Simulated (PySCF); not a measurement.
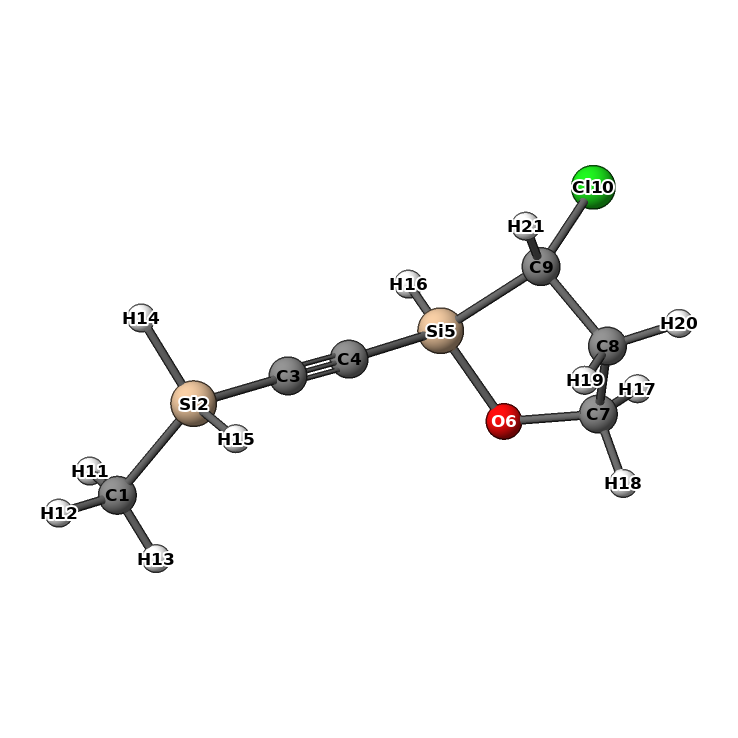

The questions are on ESP-fitted charges. The geometry was computed by an optimisation with GFN2-xTB. No frequency run is at hand to confirm it as a minimum. Properties computed with PBE0/pcSseg-1, gas phase (PySCF 2.14.0).

Give the ESP-fitted charges atom by atom.

```csv
atom,value (e)
C1,−0.53
Si2,0.71
C3,−0.33
C4,−0.13
Si5,0.63
O6,−0.39
C7,−0.03
C8,−0.03
C9,−0.34
Cl10,−0.13
H11,0.14
H12,0.12
H13,0.14
H14,−0.15
H15,−0.14
H16,−0.08
H17,0.09
H18,0.09
H19,0.09
H20,0.07
H21,0.18
```

The geometry is semi-empirical. Around Si such bond lengths and angles can be off by a tenth of an ångström or more and by several degrees, and values that hang on the shape move with them.

Run time: the PBE0/pcSseg-1 NMR shielding run behind this (21 atoms in its input) took 65 s on one thread of Intel Xeon Platinum 8488C, with a peak memory of 1.1 GiB. The host was shared with other jobs, which can slow a run.
